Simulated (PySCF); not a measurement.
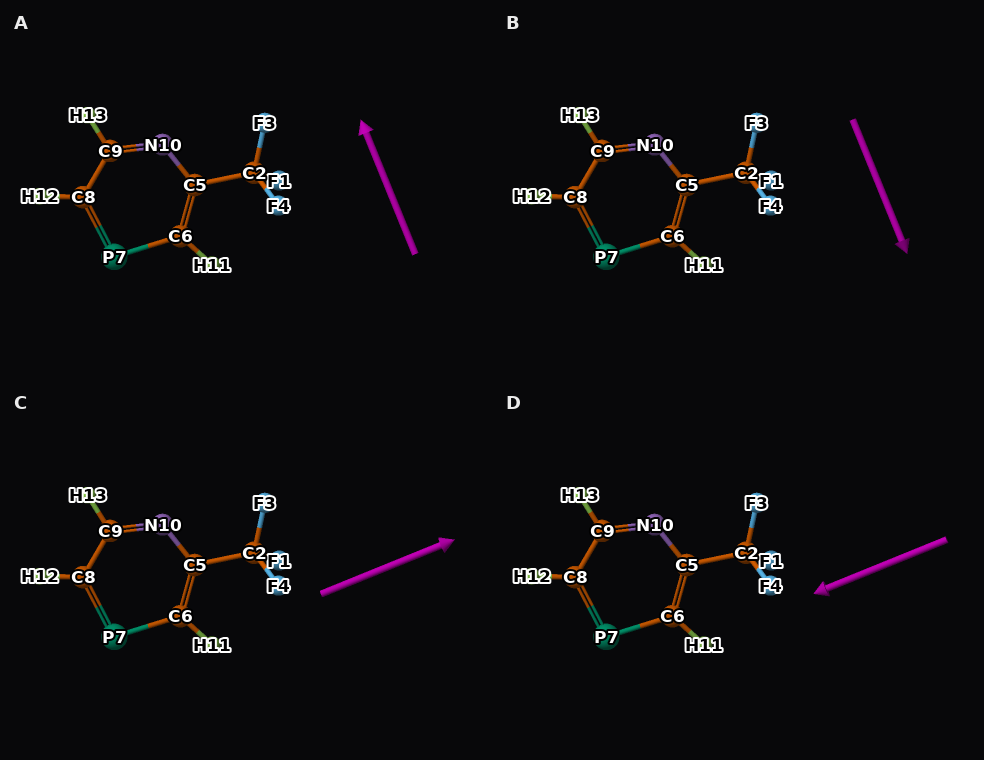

The same molecule four times, each with an arrow. The geometry was computed by an optimisation with GFN2-xTB. No frequency run is at hand to confirm it as a minimum. Properties computed with CAM-B3LYP/def2-SVPD, gas phase (PySCF 2.14.0).

Which arrow points along the dipole moment, from the negative to the positive end?

Answer. D. The dipole moment is 3.59 D; it points from the side of F3 to the side of H12 (the outermost atoms at the two ends).

The geometry is semi-empirical. Around P such bond lengths and angles can be off by a tenth of an ångström or more and by several degrees, and values that hang on the shape move with them.

The TDDFT CAM-B3LYP/def2-SVPD run behind this (13 atoms in its input) needed 2.3 min of wall time on one thread (processor not recorded).
